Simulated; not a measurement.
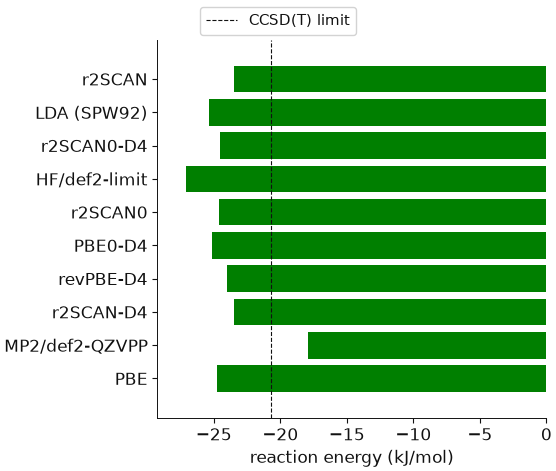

Electronic reaction energy of HfICl₃ ([Cl][Hf]([Cl])([Cl])[I]) + Ge₂H₅OF ([OH][GeH]([F])[GeH3]) → HfHOICl₂ ([OH][Hf]([Cl])([Cl])[I]) + Ge₂H₄ClF ([F][GeH]([Cl])[GeH3]) (SMILES in brackets) at several levels (functionals in def2-TZVPP unless a basis is named), isolated molecules at PBE0-D4 triple-zeta geometries, minima by their frequencies, no zero-point or thermal terms. The line is frozen-core CCSD(T) at the basis limit (MP2 extrapolated from triple and quadruple zeta, plus CCSD(T) less MP2 in a smaller set). No dispersion term is added to r2SCAN, r2SCAN0 and PBE. The distance of MP2/def2-QZVPP to the limit includes basis error. Core potentials past Kr.

Question: What range do the values span, the line included?

Answer: From −27.1 kJ/mol (HF/def2-limit) to −17.9 kJ/mol (MP2/def2-QZVPP).

Question: What do zero-point energy and temperature add?

Answer: Zero-point change −2.9 kJ/mol; at 298.15 K and 1 bar the CCSD(T) limit plus thermal terms gives an enthalpy of reaction of −22.7 and a free energy of −27.2 kJ/mol (harmonic PBE0-D4 modes, ideal gas).

Note: no scalar relativity up to krypton; outer-core shells are correlated without core-valence functions, which makes the correlated values less sure; spin-orbit coupling is left out, and with I and Hf it can shift these values.
